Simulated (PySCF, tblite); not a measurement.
# C3H6GeN radical: geometry, infrared bands and EPR parameters

Wanted: the infrared bands and EPR parameters of C3H6GeN radical (`[H]/N=C\C=[CH]/[GeH2]`), by calculation.

Computed with tblite 0.8.0 and PySCF 2.14.0, with density-fitted response routines of our own, on a single molecule in the gas phase. Atoms are numbered from 0 throughout.

## 1. The starting structure

11 atoms, charge 0, multiplicity 2; geometry from: force field or distance geometry start.

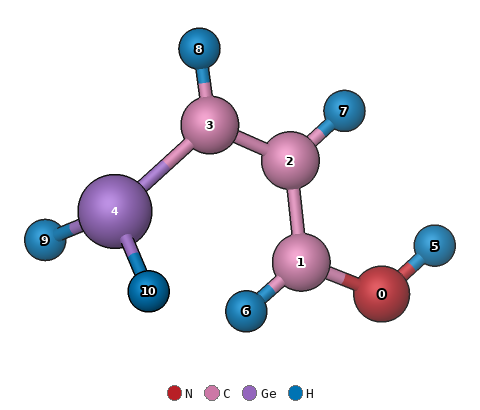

The starting geometry (nitrogen red, carbon pink, germanium purple, hydrogen blue), atoms numbered.

## 2. Geometry optimisation with GFN2-xTB

What the job is given:

```
{"job": {"kind": "relax", "xc": "GFN2-xTB", "basis": "xTB"}, "charge": 0, "multiplicity": 2}
N     -1.653100    -1.276000     1.098200
C     -0.631900    -0.780600     0.451500
C     -0.683100     0.634800     0.162200
C      0.333200     1.182500    -0.494700
Ge     1.785800     0.060100    -0.950600
H     -2.465400    -0.646900     1.352300
H      0.207000    -1.416200     0.185900
H     -1.510500     1.281600     0.429300
H      0.324400     2.245800    -0.730700
H      2.900000    -0.016400     0.082500
H      1.399100    -1.266000    -1.612000
```

Command:

```bash
$ OMP_NUM_THREADS=1 python probes_run.py task.json out
```

One launch serves the whole session: the jobs run in the order shown.

Output:

```text
step      E/eV     max force
  0    -385.61684    4.512
  1    -385.89810    2.640
  2    -386.13619    1.687
  3    -386.31213    1.017
  4    -386.35762    0.577
  5    -386.37593    0.428
  6    -386.39964    0.392
  7    -386.41092    0.302
  8    -386.41733    0.221
  9    -386.42259    0.265
 10    -386.42710    0.251
 11    -386.42936    0.133
 12    -386.43035    0.078
 13    -386.43100    0.086
 14    -386.43179    0.096
 15    -386.43240    0.067
 16    -386.43277    0.051
 17    -386.43305    0.052
 18    -386.43342    0.087
 19    -386.43390    0.100
 20    -386.43440    0.076
 21    -386.43477    0.043
 22    -386.43500    0.040
 23    -386.43515    0.036
 24    -386.43527    0.029
 25    -386.43535    0.025
 26    -386.43542    0.021
 27    -386.43548    0.024
 28    -386.43553    0.023
 29    -386.43556    0.017
 30    -386.43560    0.017
 31    -386.43564    0.022
 32    -386.43569    0.023
 33    -386.43575    0.020
 34    -386.43581    0.020
 35    -386.43588    0.026
 36    -386.43594    0.026
 37    -386.43598    0.016
 38    -386.43601    0.015
 39    -386.43604    0.016
 40    -386.43607    0.019
 41    -386.43612    0.021
 42    -386.43618    0.023
 43    -386.43625    0.025
 44    -386.43635    0.033
 45    -386.43648    0.046
 46    -386.43667    0.056
 47    -386.43692    0.054
 48    -386.43724    0.070
 49    -386.43768    0.079
 50    -386.43841    0.094
 51    -386.43972    0.154
 52    -386.44208    0.221
 53    -386.44606    0.314
 54    -386.45334    0.614
 55    -386.46488    0.446
 56    -386.47342    0.502
 57    -386.45261    0.663
 58    -386.49841    0.202
 59    -386.50466    0.203
 60    -386.51879    0.355
 61    -386.53031    0.184
 62    -386.54189    0.237
 63    -386.54861    0.154
 64    -386.55076    0.263
 65    -386.55454    0.154
 66    -386.55890    0.148
 67    -386.56304    0.127
 68    -386.56507    0.106
 69    -386.56720    0.114
 70    -386.56986    0.134
 71    -386.57233    0.123
 72    -386.57477    0.084
 73    -386.57690    0.109
 74    -386.57853    0.126
 75    -386.57990    0.169
 76    -386.58130    0.079
 77    -386.58186    0.059
 78    -386.58239    0.050
 79    -386.58288    0.058
 80    -386.58345    0.057
 81    -386.58387    0.053
 82    -386.58414    0.040
 83    -386.58432    0.030
 84    -386.58449    0.031
 85    -386.58466    0.027
 86    -386.58481    0.029
 87    -386.58495    0.033
 88    -386.58508    0.032
 89    -386.58520    0.028
 90    -386.58533    0.026
 91    -386.58548    0.026
 92    -386.58562    0.027
 93    -386.58572    0.016
 94    -386.58575    0.011
 95    -386.58576    0.010
 96    -386.58578    0.012
 97    -386.58583    0.018
 98    -386.58592    0.027
 99    -386.58611    0.035
100    -386.58638    0.038
101    -386.58660    0.024
102    -386.58668    0.008
```

Hardware: 1 thread of Intel Xeon at 2.50GHz, shared host.

Along the way: (not every step is listed)

```csv
step,energy from step 0 (eV),largest force (eV/Å)
0,0.0000,4.5122
1,-0.2813,2.6395
2,-0.5193,1.6866
3,-0.6953,1.0170
4,-0.7408,0.5774
5,-0.7591,0.4280
6,-0.7828,0.3924
7,-0.7941,0.3017
8,-0.8005,0.2206
16,-0.8159,0.0513
24,-0.8184,0.0294
32,-0.8188,0.0231
40,-0.8192,0.0190
48,-0.8204,0.0701
56,-0.8566,0.5017
64,-0.9339,0.2628
72,-0.9579,0.0842
80,-0.9666,0.0572
88,-0.9682,0.0319
96,-0.9689,0.0118
97,-0.9690,0.0177
98,-0.9691,0.0267
99,-0.9693,0.0354
100,-0.9695,0.0375
101,-0.9698,0.0236
102,-0.9698,0.0078
```

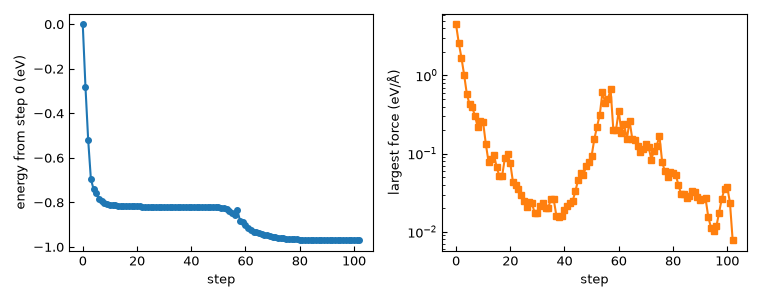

Energy and force, step by step.

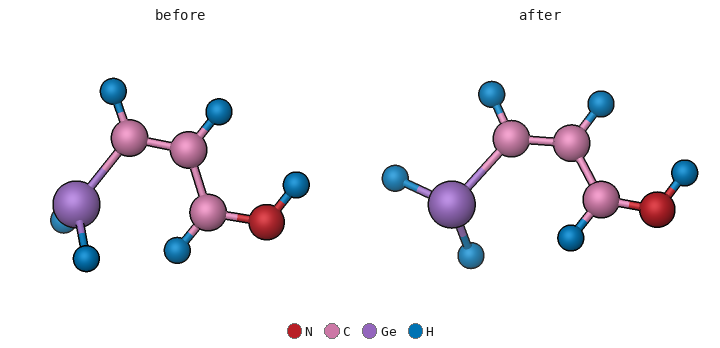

The geometry before (left) and after (right).

Close pairs (by a distance rule), those that changed most:

```csv
bond,before (Å),after (Å),change (Å)
C3–Ge4,1.891,1.963,+0.072
N0–C1,1.306,1.261,-0.046
N0–H5,1.058,1.020,-0.038
Ge4–H9,1.521,1.550,+0.028
Ge4–H10,1.532,1.546,+0.015
C2–C3,1.328,1.338,+0.009
C1–H6,1.085,1.092,+0.006
C3–H8,1.089,1.084,-0.006
```

The final coordinates are the input of the step that follows.

## 3. Vibrational analysis with GFN2-xTB

What the job is given:

```
{"job": {"kind": "ir", "xc": "GFN2-xTB", "basis": "xTB"}, "charge": 0, "multiplicity": 2}
N     -2.068087    -1.316066     0.909026
C     -1.061442    -0.815122     0.338651
C     -0.656393     0.576015     0.283159
C      0.463169     0.980664    -0.327190
Ge     1.774564    -0.159786    -1.240731
H     -2.664127    -0.644919     1.394142
H     -0.409172    -1.509701    -0.194267
H     -1.313609     1.288150     0.776245
H      0.662828     2.042732    -0.406735
H      3.012781     0.765923    -1.345556
H      2.264911    -1.205220    -0.212706
```

Output:

```text
mode    cm-1     km/mol
  1      96.8     11.40
  2     112.3      0.69
  3     164.8      3.10
  4     256.8      3.61
  5     323.9      2.55
  6     481.4     19.89
  7     514.0     32.46
  8     560.3     26.35
  9     644.2     80.98
 10     691.2     35.03
 11     809.1     69.50
 12     830.2    370.08
 13     899.0      3.73
 14    1012.8      5.38
 15    1056.3     45.06
 16    1117.7     40.70
 17    1213.0     84.33
 18    1274.4     27.60
 19    1329.4     57.80
 20    1556.9    159.84
 21    1623.1    326.37
 22    1682.6    197.63
 23    1752.2    724.36
 24    2932.2     30.64
 25    2988.1     31.05
 26    3012.3     42.49
 27    3301.8     26.76
```

Which atoms move in the most intense modes:

```csv
cm⁻¹,km/mol,atoms
644,81.0,"C3 37 %, H9 20 %, C2 12 %"
809,69.5,"C1 28 %, H8 26 %, H5 14 %, C2 11 %"
830,370.1,"H9 49 %, H10 47 %"
1213,84.3,"H6 25 %, H8 18 %, H5 14 %, H7 14 %"
1557,159.8,"C2 51 %, C3 33 %"
1623,326.4,"H9 49 %, H10 41 %"
1683,197.6,"C1 57 %, N0 39 %"
1752,724.4,"H10 52 %, H9 46 %"
```

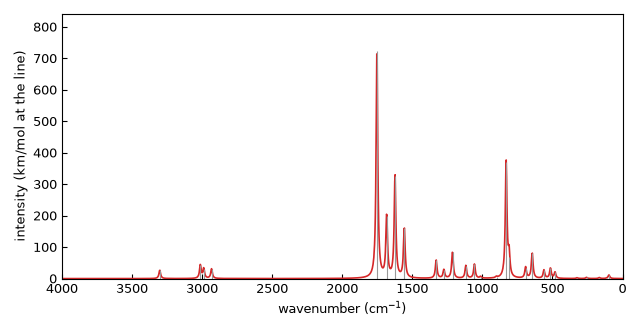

The infrared spectrum from these modes, unscaled. Lines are broadened to a width of 14 cm⁻¹ (Lorentzian).

## 4. EPR parameters: B3LYP/def2-TZVP-core+pcH-1

The job, as its differences from that of step 3:

```diff
@@ -1,2 +1,2 @@
-{"job": {"kind": "ir", "xc": "GFN2-xTB", "basis": "xTB"}, "charge": 0, "multiplicity": 2}
+{"job": {"kind": "epr", "basis": "pcH-1"}, "charge": 0, "multiplicity": 2}
 N     -2.068087    -1.316066     0.909026
```

Method: UKS B3LYP, def2-TZVP-core on Ge, pcH-1 on C H N, non-relativistic, mean-field spin-orbit, GIAO.

Output:

```text
UKS, coarse grid
  cycle   1  E = -2249.55344976  |g| = 1.34e+00
  cycle   2  E = -2248.96486101  |g| = 1.25e+00
  cycle   3  E = -2249.08455478  |g| = 9.84e-01
  cycle   4  E = -2249.65191819  |g| = 1.94e-01
  cycle   5  E = -2249.65713566  |g| = 1.30e-01
  cycle   6  E = -2249.66629562  |g| = 3.84e-02
  cycle   7  E = -2249.66707282  |g| = 1.26e-02
  cycle   8  E = -2249.66719170  |g| = 4.83e-03
  cycle   9  E = -2249.66720671  |g| = 2.37e-03
  cycle  10  E = -2249.66721040  |g| = 1.19e-03
  cycle  11  E = -2249.66721122  |g| = 6.23e-04
UKS, final grid
  cycle   1  E = -2249.66720655  |g| = 7.69e-04
  cycle   2  E = -2249.66720620  |g| = 1.44e-03
  cycle   3  E = -2249.66720711  |g| = 2.34e-04
  cycle   4  E = -2249.66720721  |g| = 1.72e-04
  cycle   5  E = -2249.66720733  |g| = 9.68e-05
  cycle   6  E = -2249.66720735  |g| = 5.27e-05
  cycle   7  E = -2249.66720735  |g| = 1.05e-05
E = -2249.66720735 Eh   <S^2> = 0.7557 (exact 0.7500)
g shifts (ppm)      1          2          3
  rmc          -151       -151       -151
  gc             -9         12         18
  oz_so        -239      12824      17038
  total        -398      12685      16905
hyperfine (MHz)  atom isotope    a_iso     a_fc   dipolar eigenvalues
    0   14N       2.70       2.70     -2.59     -2.37      4.96
    1   13C      -7.14      -7.15     -4.87      2.09      2.78
    2   13C      10.99      11.17    -11.65    -10.63     22.27
    3   13C      22.05      21.88    -14.97     -0.27     15.24
    4  73Ge    -240.04    -242.85    -61.04     30.31     30.73
    5    1H      -1.68      -1.69     -2.11     -1.23      3.35
    6    1H       3.22       3.19     -3.38     -1.82      5.20
    7    1H      -0.04      -0.02     -5.52     -1.30      6.82
    8    1H      21.61      21.58     -4.02      0.97      3.05
    9    1H      88.84      88.69     -6.83      0.75      6.08
   10    1H      92.68      92.53     -6.53      0.68      5.85
```

It took 3.6 min on 1 thread of Intel Xeon at 2.50GHz, shared host; peak memory 0.91 GiB.

Principal g values 2.00192, 2.01500, 2.01922; g(iso) = 2.01205, against 2.00232 for a free electron.

Mean a(iso) over the nuclei that a row names, and the largest dipolar term of the row (other rows stand at the frozen geometry):

```csv
nuclei,isotope,a(iso) (MHz),"a(iso) (G, at g = 2.0023)",largest dipolar term (MHz)
Ge4,73Ge,-240.0,-85.7,-61.0
"H9, H10",1H,90.8,32.4,-6.8
C3,13C,22.1,7.9,15.2
H8,1H,21.6,7.7,-4.0
C2,13C,11.0,3.9,22.3
C1,13C,-7.1,-2.5,-4.9
H6,1H,3.2,1.1,5.2
N0,14N,2.7,1.0,5.0
H5,1H,-1.7,-0.6,3.3
H7,1H,0.0,0.0,6.8
```

Mulliken spin populations:

```csv
atom,value (e)
N0,0.05
C1,-0.03
C2,0.14
C3,-0.04
Ge4,0.78
H5,0.00
H6,0.00
H7,0.00
H8,0.01
H9,0.04
H10,0.05
```

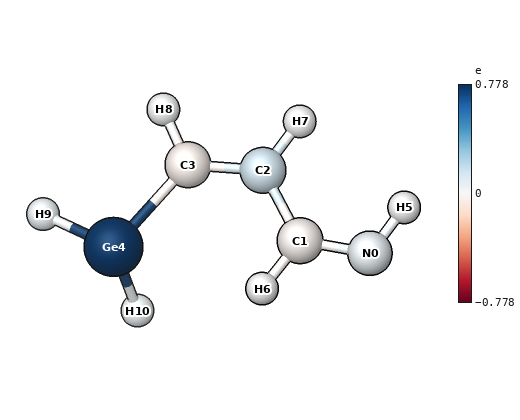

Mulliken spin populations, as colours on the atoms.

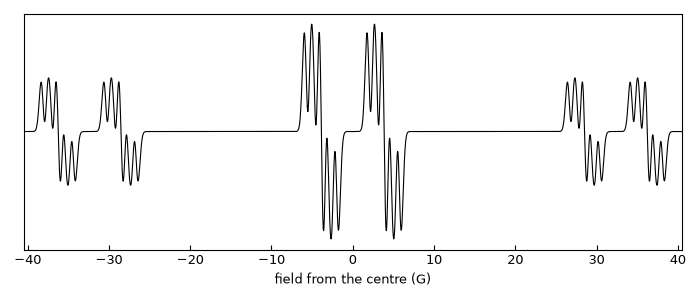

First-order isotropic spectrum (first derivative, main isotopes with spin only, couplings over 0.8 MHz, Gaussian width 0.3 G; couplings of the frozen geometry, rotation of groups not averaged beyond the rows shown).

Orbitals, density, ELF and potential are computed afterwards from the orbital file.

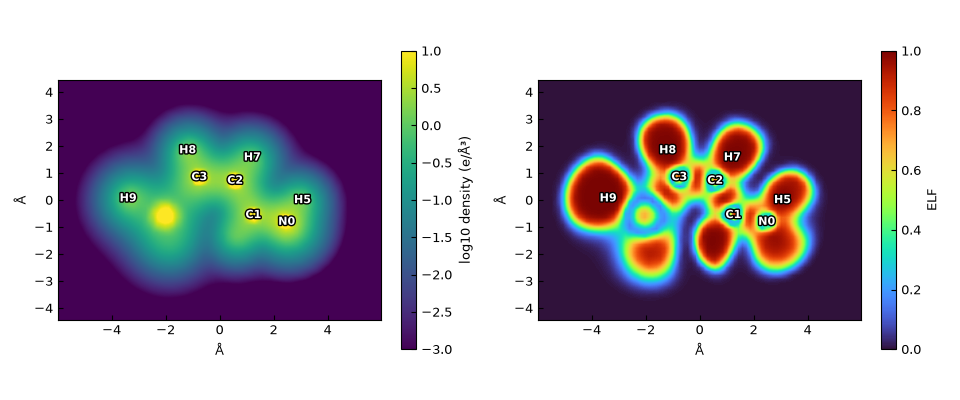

Density (left) and ELF (right) in a plane through or near 8 of the atoms.

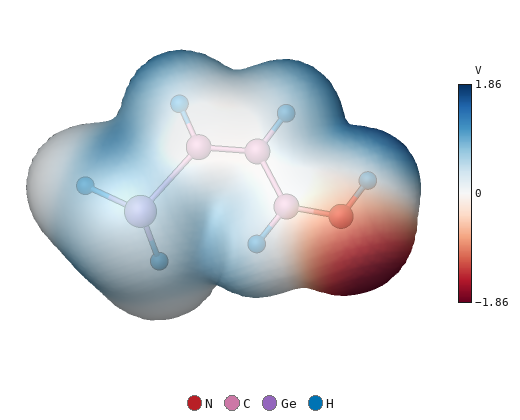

Electrostatic potential on the surface of density 0.002 e/bohr³; red is low, blue high. It runs from -1.86 V near N0 to 1.42 V near H5.

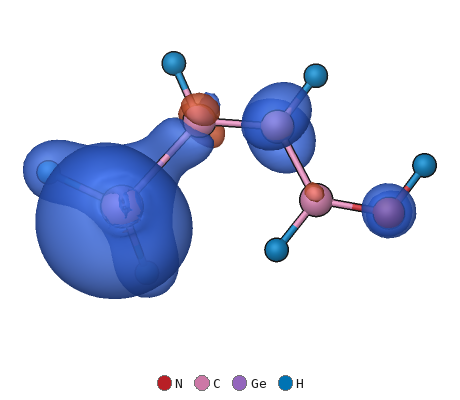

Spin density at ±0.02 e/Å³ (alpha excess blue, beta excess red).

## 5. Results

```
                                 quantity                    value
strongest single infrared mode (GFN2-xTB)    1752 cm⁻¹, 724 km/mol
             zero-point energy (GFN2-xTB)            46.1 kcal/mol
                           g(iso) (B3LYP)                  2.01205
                                     ⟨S²⟩       0.756 (exact 0.75)
       largest a(iso) (averaged by class)  73Ge on Ge4, -240.0 MHz
    surface potential, least and greatest       -1.86 V and 1.42 V
```

**Reading.** Relaxing lowered the energy by 0.970 eV in 102 steps; the close pair that moved most is C3–Ge4, from 1.891 to 1.963 Å. All 27 modes are real, so the xTB geometry is a minimum. The strongest single mode, at 1752 cm⁻¹, moves mainly H10 and H9. Unscaled tight-binding wavenumbers are off by several per cent, some by more. Its intensities can rank the bands wrongly. Ge4 carries the largest spin population, 0.78 e. The isotropic g lies 9.7 ppt above the free-electron value. The hyperfine terms hold no scalar relativity, which the heavier nuclei need.
